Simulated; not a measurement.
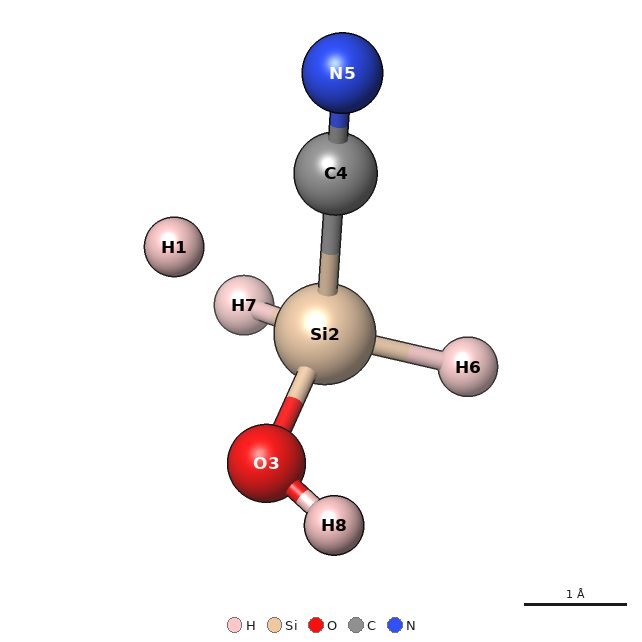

Simulated data, not a measurement (program: the program).

Orthographic view. Depth is shown by fading: the farther an atom, the more it takes the colour of the background. The species is neutral and a spin doublet. Geometry: start.

List all interatomic distances (Å) as a matrix.

```
atom    H1   Si2    O3    C4    N5    H6    H7    H8
  H1  0.00                                          
 Si2  1.85  0.00                                    
  O3  2.33  1.66  0.00                              
  C4  1.78  1.87  2.94  0.00                        
  N5  2.56  3.04  3.99  1.17  0.00                  
  H6  3.31  1.50  2.55  2.69  3.73  0.00            
  H7  2.11  1.49  2.63  2.72  3.76  2.44  0.00      
  H8  3.21  2.25  0.96  3.48  4.48  2.60  3.38  0.00
```

Time and hardware: the PBE0-D4/def2-SVP run behind this (8 atoms in its input) took 35 s of wall time on 4 threads of Arm Neoverse V1. The host was shared with other jobs. The program was a development build.
